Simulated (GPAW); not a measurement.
# Cl K ELNES/XANES of ScCl (R-3m) from DFT

What does one-electron theory with a core hole give for the Cl K edge of ScCl (R-3m)?

Main program and level: GPAW 26.7.0; X-ray absorption from dipole matrix elements to empty bands, plane-wave PAW LDA.

## Step 1: The structure

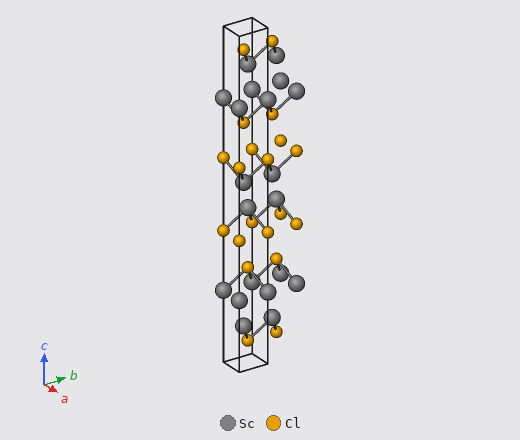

The cell as given, slightly off an axis (scandium grey, chlorine orange). 1×2×1 cells are drawn. This picture shows the conventional cell, with its axes. Bonds to atoms that aren't drawn are left out. Some periodic images of atoms are drawn too.

## Step 2: The field without a hole

A plain self-consistent run shows whether there is a gap, which decides the set-up of the core-hole run.

Input file scf.py:

```python
import numpy as np
from ase import Atoms
from ase.parallel import parprint, paropen
from gpaw import GPAW, PW, FermiDirac, Mixer, MixerDif, setup_paths
from gpaw.test import gen
setup_paths.insert(0, '.')
gen('Cl', name='nch1s', xcname='LDA', corehole=(1, 0, 0), write_xml=True)
from gpaw.mpi import world
world.barrier()

atoms = Atoms('Sc2Cl2',
    cell=[[1.7365, 1.00256874, 8.90333333],
     [-1.7365, 1.00256874, 8.90333333],
     [0, -2.00513748, 8.90333333]],
    scaled_positions=[[0.7863, 0.7863, 0.7863],
     [0.2137, 0.2137, 0.2137],
     [0.6086, 0.6086, 0.6086],
     [0.3914, 0.3914, 0.3914]],
    pbc=True)
atoms.calc = calc = GPAW(legacy_gpaw=True, mode=PW(430, force_complex_dtype=True), xc='LDA', setups={2: 'nch1s'},
    kpts={'size': (8, 8, 8), 'gamma': True}, occupations=FermiDirac(0.05),
    charge=0, mixer=Mixer(0.1, 5, 50), maxiter=150,
    convergence={'density': 0.0001, 'eigenstates': 1e-6}, txt='scf.txt')
energy = atoms.get_potential_energy() + calc.get_reference_energy()
ef = calc.get_fermi_level()
out = dict(energy=energy, fermi=ef, forces=atoms.get_forces().tolist())
parprint(f'all-electron energy {energy:.4f} eV, Fermi level {ef:.4f} eV')
ev = np.array([[calc.get_eigenvalues(k, s) for k in range(len(calc.get_ibz_k_points()))] for s in range(calc.get_number_of_spins())])
out['homo'], out['lumo'], out['counts'] = ev[ev < ef].max(), ev[ev > ef].min(), sorted(set((ev < ef).sum((0, 2)).tolist()))
out['filled'] = (ev[:, 0] < ef).sum(1).tolist()
import json
with paropen('out.json', 'w') as f:
    json.dump(out, f)
```

The run is started by

```sh
> OMP_NUM_THREADS=1 mpirun -n 4 gpaw python scf.py
```

Numbers of over 12 decimals in the logs are rounded to 6 here.

The program printed:

```text
Input parameters:
  convergence: {density: 0.0001,
                eigenstates: 1e-06}
  kpts: {gamma: True,
         size: (8, 8, 8)}
  maxiter: 150
  mixer: {backend: pulay,
          beta: 0.1,
          method: separate,
          nmaxold: 5,
          weight: 50}
  mode: {ecut: 430.0,
         force_complex_dtype: True,
         name: pw}
  occupations: {fixmagmom: False,
                name: fermi-dirac,
                width: 0.05}
  setups: {2: nch1s}

Initialize ...

[... PAW data sets ...]

Reference energy: -66521.515695  # eV

Spin-paired calculation

[... convergence settings ...]
Symmetries present (total): 2
  [... symmetry matrices ...]

512 k-points: 8 x 8 x 8 Monkhorst-Pack grid + [1/16,1/16,1/16]
150 k-points in the irreducible part of the Brillouin zone
       k-points in crystal coordinates                weights
   0:     0.00000000    0.00000000    0.00000000          1/512
   1:     0.00000000    0.00000000    0.12500000          2/512
   2:     0.00000000    0.00000000    0.25000000          2/512
   3:     0.00000000    0.00000000    0.37500000          2/512
   4:     0.00000000    0.00000000    0.50000000          1/512
   5:     0.12500000   -0.12500000    0.00000000          2/512
   6:     0.12500000   -0.12500000    0.12500000          4/512
   7:     0.12500000   -0.12500000    0.25000000          4/512
   8:     0.12500000   -0.12500000    0.37500000          4/512
   9:     0.12500000   -0.12500000    0.50000000          2/512
          ...
 149:     0.50000000    0.50000000    0.50000000          1/512

Wave functions: Plane wave expansion
  Cutoff energy: 430.000 eV
  Number of coefficients (min, max): 1858, 1904
  Pulay-stress correction: 0.000000 eV/Ang^3 (de/decut=0.000000)
  Using FFTW library
  Wavefunction extrapolation:
    Improved wavefunction reuse through dual PAW basis

Occupation numbers: Fermi-Dirac:
  width: 0.0500  # eV

Eigensolver
   Davidson(niter=2)

Densities:
  Coarse grid: 45*45*45 grid
  Fine grid: 90*90*90 grid
  Total Charge: 0.000000

Density mixing:
  Method: separate
  Backend: pulay
  Linear mixing parameter: 0.1
  old densities: 5
  Width of damping distribution: 1.1
  Damping of long wavelength oscillations: 50

[... Hamiltonian set-up ...]
Number of atoms: 4
Number of atomic orbitals: 34
Number of bands in calculation: 26
Number of valence electrons: 36
Bands to converge: occupied

... initialized

Initializing position-dependent things.

Density initialized from atomic densities
Creating initial wave functions:
  26 bands from LCAO basis set

       Sc

       Cl

       Cl

       Sc

Atomic positions and initial magnetic moments

Positions:
   0 Sc    -0.000000    0.000000   21.002073    ( 0.0000,  0.0000,  0.0000)
   1 Sc     0.000000    0.000000    5.707927    ( 0.0000,  0.0000,  0.0000)
   2 Cl    -0.000000    0.000000   16.255706    ( 0.0000,  0.0000,  0.0000)
   3 Cl     0.000000    0.000000   10.454294    ( 0.0000,  0.0000,  0.0000)

Unit cell:
           periodic     x           y           z      points  spacing
  1. axis:    yes    1.736500    1.002569    8.903333    45     0.0664
  2. axis:    yes   -1.736500    1.002569    8.903333    45     0.0664
  3. axis:    yes    0.000000   -2.005137    8.903333    45     0.0664

  Lengths:   9.126331   9.126331   9.126331
  Angles:   21.937505  21.937505  21.937505

Effective grid spacing dv^(1/3) = 0.1007

iter:   1   -20.648262
iter:   2   -20.738562   +0.09  -1.36
iter:   3   -20.606274   -0.24  -1.41
iter:   4   -20.618680   -0.81  -1.60
iter:   5   -20.625357   -1.32  -1.75
iter:   6   -20.654856   -1.49  -1.90
iter:   7   -20.641339   -2.12  -2.12
iter:   8   -20.636335   -2.02  -2.41
iter:   9   -20.635608c  -2.57  -2.76
iter:  10   -20.635865c  -3.00  -3.06
iter:  11   -20.635881c  -3.50  -3.22
iter:  12   -20.635993c  -3.52  -3.29
iter:  13   -20.635971c  -3.76  -3.23
iter:  14   -20.635923c  -4.04  -3.41
iter:  15   -20.635909c  -4.71  -3.46
iter:  16   -20.635915c  -4.87  -3.68
iter:  17   -20.635911c  -5.24  -3.86
iter:  18   -20.635912c  -5.57  -4.00c
iter:  19   -20.635913c  -5.92  -4.10c
iter:  20   -20.635916c  -5.29  -4.10c
iter:  21   -20.635915c  -6.20c -4.43c

Converged after 21 iterations.

Dipole moment: (-0.000000, 0.000000, 0.000007) |e|*Ang

Energy contributions relative to reference atoms: (reference = -66521.515695)

Kinetic:         +5.520042
Potential:       -6.979312
External:        +0.000000
XC:             -19.479155
Entropy (-ST):   -0.074018
Local:           +0.339520
SIC:             +0.000000
--------------------------
Free energy:    -20.672924
Extrapolated:   -20.635915

Showing only first 2 kpts
 Kpt  Band  Eigenvalues  Occupancy
  0    16      2.75361    2.00000
  0    17      5.07350    0.02310
  0    18      6.23828    0.00000
  0    19      6.23828    0.00000

  1    16      3.02017    2.00000
  1    17      4.96809    0.17554
  1    18      5.92756    0.00000
  1    19      6.28779    0.00000

Fermi level: 4.85103

No gap
No difference between direct/indirect transitions

Forces in eV/Ang:
  0 Sc    0.00000    0.00001   -0.47603
  1 Sc    0.00000   -0.00002    0.47617
  2 Cl    0.00000   -0.00004   -0.52443
  3 Cl    0.00000    0.00003    0.52432
Scalar-relativistic atomic LDA calculation for Cl (Chlorine, Z=17)
Core hole in 1s state (1s occupation: 2.0)
450 radial gridpoints.
|------------------------------------------------|
|------------------------------------------------|
[... the atom generator's iteration count ...]

Energy contributions:
-------------------------
Kinetic:     +461.711596
XC:           -26.712365
Potential:   -895.068763
-------------------------
Total:       -460.069532

state      eigenvalue         ekin         rmax
-----------------------------------------------
1s^2.0 :  -100.742161   137.761138        0.060
2s^2.0 :    -9.249220    21.499282        0.363
2p^6.0 :    -7.042117    20.643037        0.301
3s^2.0 :    -0.760282     3.449200        1.278
3p^5.0 :    -0.319739     2.486826        1.424
-----------------------------------------------
(units: Bohr and Hartree)

Generating PAW setup
Kinetic energy of the core from tauc = 443.785911
Cutoffs:
rc(s)=1.500
rc(p)=1.500
rc(d)=1.500
rc(vbar)=1.350
rc(comp)=1.500
rc(nct)=1.500

Kinetic energy of the core states: 442.379064
Charge: 0.0
Core electrons: 10.0
Valence electrons: 7.0
Pseudo-core charge: 0.174518
Shape function alpha=4.444
Pseudo-electron charge 7.502891
state    eigenvalue         norm
--------------------------------
3s(2) :    -0.760282     1.143215
*s    :     0.239718
3p(5) :    -0.319739     1.008389
*p    :     0.680261
*d    :     0.000000
--------------------------------

Diagonalizing with gridspacing h=0.050

state   all-electron     PAW
-------------------------------
3s:      -0.760282    -0.760987
3p:      -0.319739    -0.320416
*d:                    0.046341
*f:                    0.076040
-------------------------------
all-electron energy -66542.1516 eV, Fermi level 4.8510 eV
```

Elapsed: 2.8 min, on 4 MPI ranks of Intel Xeon Platinum 8488C (Sapphire Rapids), shared host; peak memory 0.36 GiB.

The mesh shows no gap, so the system is treated as a metal and the core electron is put at the Fermi level (neutral cell).

## Step 3: Spectrum without a core hole, 

Without a hole the spectrum is the empty density of states of the right symmetry on the absorber, weighted by matrix elements. It needs only the small cell and serves as the baseline. The data set with a hole of occupation 0 only carries the core orbital.

Input file xas.py:

```python
import numpy as np
from ase import Atoms
from ase.parallel import parprint, paropen
from gpaw import GPAW, PW, FermiDirac, Mixer, MixerDif, setup_paths
from gpaw.test import gen
setup_paths.insert(0, '.')
gen('Cl', name='nch1s', xcname='LDA', corehole=(1, 0, 0), write_xml=True)
from gpaw.mpi import world
world.barrier()

atoms = Atoms('Sc2Cl2',
    cell=[[1.7365, 1.00256874, 8.90333333],
     [-1.7365, 1.00256874, 8.90333333],
     [0, -2.00513748, 8.90333333]],
    scaled_positions=[[0.7863, 0.7863, 0.7863],
     [0.2137, 0.2137, 0.2137],
     [0.6086, 0.6086, 0.6086],
     [0.3914, 0.3914, 0.3914]],
    pbc=True)
atoms.calc = calc = GPAW(legacy_gpaw=True, mode=PW(430, force_complex_dtype=True), xc='LDA', setups={2: 'nch1s'},
    kpts={'size': (11, 11, 11), 'gamma': True}, occupations=FermiDirac(0.1),
    charge=0, mixer=Mixer(0.1, 5, 50), maxiter=150,
    convergence={'density': 0.0001, 'eigenstates': 1e-6}, txt='scf.txt')
energy = atoms.get_potential_energy() + calc.get_reference_energy()
ef = calc.get_fermi_level()
out = dict(energy=energy, fermi=ef, forces=atoms.get_forces().tolist())
parprint(f'all-electron energy {energy:.4f} eV, Fermi level {ef:.4f} eV')
ev = np.array([[calc.get_eigenvalues(k, s) for k in range(len(calc.get_ibz_k_points()))] for s in range(calc.get_number_of_spins())])
out['homo'], out['lumo'], out['counts'] = ev[ev < ef].max(), ev[ev > ef].min(), sorted(set((ev < ef).sum((0, 2)).tolist()))
out['filled'] = (ev[:, 0] < ef).sum(1).tolist()

from ase.units import Ha
from gpaw.xas import dipole_matrix_elements
nb = int(calc.get_number_of_electrons() / 2) + 68
top, nb = nb, nb + 8 + nb // 12
nscf = calc.fixed_density(kpts={'size': (7, 7, 7), 'gamma': True}, nbands=nb,
    convergence={'bands': top, 'eigenstates': 5e-3}, maxiter=60, txt='nscf.txt')
cell = atoms.cell.array
ops = [cell.T @ U.T @ np.linalg.inv(cell.T) for U in nscf.wfs.kd.symmetry.op_scc]
E = np.arange(-25, 34, 0.1)
fwhm = np.interp(E, [4, 25], [0.9, 3.5])
Y, X, zero, highest = 0, 0, 1e9, 1e9
for spin in range(nscf.get_number_of_spins()):
    wfs = nscf.wfs
    mine = wfs.bd.get_slice()  # this rank's bands
    A = dipole_matrix_elements(wfs.setups[2])
    eps = np.zeros((wfs.kd.nibzkpts, nb))
    d = np.zeros((3, A.shape[1], wfs.kd.nibzkpts, nb), complex)
    for kpt in wfs.kpt_u:
        if kpt.s == spin and 2 in kpt.P_ani:
            eps[kpt.k, mine] = kpt.eps_n * Ha
            d[:, :, kpt.k, mine] = (kpt.weight * wfs.nspins / 2) ** 0.5 * np.inner(A, kpt.P_ani[2])
    world.sum(eps)
    world.sum(d)
    T = np.einsum('amkn,bmkn->abkn', d, d.conj()).real
    T = sum(np.einsum('ai,ijkn,bj->abkn', R, T, R) for R in ops) / len(ops)
    empty = eps > ef
    zero, highest = min(zero, eps[empty].min()), min(highest, eps[:, top - 1].min())
    lines = [(eps, T, empty)] if spin == 0 else lines + [(eps, T, empty)]
for eps, T, empty in lines:
    f = np.einsum('aakn->akn', T).reshape(3, -1)
    x = eps.ravel() - zero
    w = np.interp(x, E, fwhm) / 2.35482
    g = np.exp(-0.5 * ((E[:, None] - x) / w) ** 2) / (w * (2 * np.pi) ** 0.5)
    Y = Y + (f * empty.ravel()) @ g.T
    X = X + (f * ~empty.ravel()) @ g.T
out.update(E=E.round(2).tolist(), xas=Y.tolist(), xes=X.tolist(), zero=zero, valid=highest - zero, nk=len(eps), nb=nb)
for i in range(0, len(E), 10):
    parprint(f'{E[i]:7.2f}', *(f'{v:10.3e}' for v in Y[:, i]))
import json
with paropen('out.json', 'w') as f:
    json.dump(out, f)
```

The run is started by

```sh
> OMP_NUM_THREADS=1 mpirun -n 4 gpaw python xas.py
```

The program printed:

```text
Input parameters:
  convergence: {density: 0.0001,
                eigenstates: 1e-06}
  kpts: {gamma: True,
         size: (11, 11, 11)}
  maxiter: 150
  mixer: {backend: pulay,
          beta: 0.1,
          method: separate,
          nmaxold: 5,
          weight: 50}
  mode: {ecut: 430.0,
         force_complex_dtype: True,
         name: pw}
  occupations: {fixmagmom: False,
                name: fermi-dirac,
[...]
--------------------------------
3s(2) :    -0.760282     1.143215
*s    :     0.239718
3p(5) :    -0.319739     1.008389
*p    :     0.680261
*d    :     0.000000
--------------------------------

Diagonalizing with gridspacing h=0.050

state   all-electron     PAW
-------------------------------
3s:      -0.760282    -0.760987
3p:      -0.319739    -0.320416
*d:                    0.046341
*f:                    0.076040
-------------------------------
all-electron energy -66542.1788 eV, Fermi level 4.8736 eV
[key lines of the parts left out:]
Converged after 21 iterations.
Dipole moment: (-0.000000, -0.000000, 0.000000) |e|*Ang
Free energy:    -20.758913
Fermi level: 4.87365
```

Run time: 8.9 min. Hardware: 4 MPI ranks; peak memory 0.04 GiB.

The run was cut off at its time limit.

The time allowed ran out, so this step gives no result.

## Step 4: Reference energy of the supercell

The photon energy needs a difference of total energies, so the cell and mesh of the coming hole run are first run without a hole.

scf.py, as its differences from that of step 2:

```diff
@@ -10,13 +10,21 @@
 
-atoms = Atoms('Sc2Cl2',
-    cell=[[1.7365, 1.00256874, 8.90333333],
-     [-1.7365, 1.00256874, 8.90333333],
-     [0, -2.00513748, 8.90333333]],
-    scaled_positions=[[0.7863, 0.7863, 0.7863],
-     [0.2137, 0.2137, 0.2137],
-     [0.6086, 0.6086, 0.6086],
-     [0.3914, 0.3914, 0.3914]],
+atoms = Atoms('Sc6Cl6',
+    cell=[[0, 6.01541245, 0],
+     [5.2095, 3.00770623, 0],
+     [-1.7365, -1.00256874, -8.90333333]],
+    scaled_positions=[[0, 0.2137, 0.6411],
+     [0.33333333, 0.54703333, 0.6411],
+     [0.66666667, 0.88036667, 0.6411],
+     [0, 0.7863, 0.3589],
+     [0.33333333, 0.11963333, 0.3589],
+     [0.66666667, 0.45296667, 0.3589],
+     [0, 0.3914, 0.1742],
+     [0.33333333, 0.72473333, 0.1742],
+     [0.66666667, 0.05806667, 0.1742],
+     [0, 0.6086, 0.8258],
+     [0.33333333, 0.94193333, 0.8258],
+     [0.66666667, 0.27526667, 0.8258]],
     pbc=True)
-atoms.calc = calc = GPAW(legacy_gpaw=True, mode=PW(430, force_complex_dtype=True), xc='LDA', setups={2: 'nch1s'},
-    kpts={'size': (8, 8, 8), 'gamma': True}, occupations=FermiDirac(0.05),
+atoms.calc = calc = GPAW(legacy_gpaw=True, mode=PW(430, force_complex_dtype=True), xc='LDA', setups={6: 'nch1s'},
+    kpts={'size': (3, 3, 2), 'gamma': True}, occupations=FermiDirac(0.1),
     charge=0, mixer=Mixer(0.1, 5, 50), maxiter=150,
```

The run is started by

```sh
> OMP_NUM_THREADS=1 mpirun -n 4 gpaw python scf.py
```

The program printed:

```text
Input parameters:
  convergence: {density: 0.0001,
                eigenstates: 1e-06}
  kpts: {gamma: True,
         size: (3, 3, 2)}
  maxiter: 150
  mixer: {backend: pulay,
          beta: 0.1,
          method: separate,
          nmaxold: 5,
          weight: 50}
  mode: {ecut: 430.0,
         force_complex_dtype: True,
         name: pw}
  occupations: {fixmagmom: False,
                name: fermi-dirac,
[...]
3s(2) :    -0.760282     1.143215
*s    :     0.239718
3p(5) :    -0.319739     1.008389
*p    :     0.680261
*d    :     0.000000
--------------------------------

Diagonalizing with gridspacing h=0.050

state   all-electron     PAW
-------------------------------
3s:      -0.760282    -0.760987
3p:      -0.319739    -0.320416
*d:                    0.046341
*f:                    0.076040
-------------------------------
all-electron energy -199626.5446 eV, Fermi level 4.8747 eV
[key lines of the parts left out:]
Converged after 23 iterations.
Dipole moment: (0.000000, 0.000000, 0.000000) |e|*Ang
Free energy:    -62.278420
Fermi level: 4.87474
```

It took 34 s on 4 MPI ranks; peak memory 0.26 GiB.

Reference energy: -199626.545 eV with the cores included.

(Part 1 of 3 ends here.)

[Banner, clock and machine lines of the logs are left out without a mark of their own.]

[Logs are printed without paths, hosts, clocks, repeated set-up lines and the standing remarks that a program may print on its own settings, such as how far it seeks lower states.]

[Hosts, paths, dates, database ids (printed as entryN), source tags and the programs' standing remarks are cut or masked in the printed files.]

[Lists of maxima count a maximum above −3 eV only where it reaches 4 % of the highest in the window and stands out from its surroundings by 2 % of it (1.5 % where it reaches 55 %); shoulders and weaker maxima are passed over, and of the rest the first, up to two pre-edge ones and the few strongest are named.]
